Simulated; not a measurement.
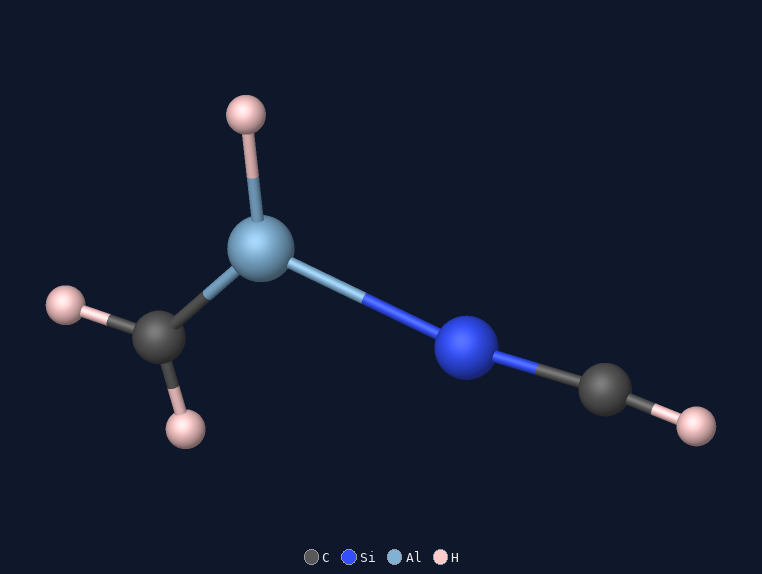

Charge −1, singlet. Computed geometry: PBE0-D4/def2-TZVPD optimisation. No frequency run is at hand to confirm it as a minimum. Method: RHF-CCSD(T), frozen core/def2-TZVPPD.

Computed properties:

The species is C₂H₄AlSi⁻.
- T1 diagnostic: 0.020

The CCSD(T)/def2-TZVPPD run behind this (8 atoms in its input) took 8.8 min (wall time) on 2 threads of Arm Neoverse V1. The host was shared, so the time is rough. The program was a development build.
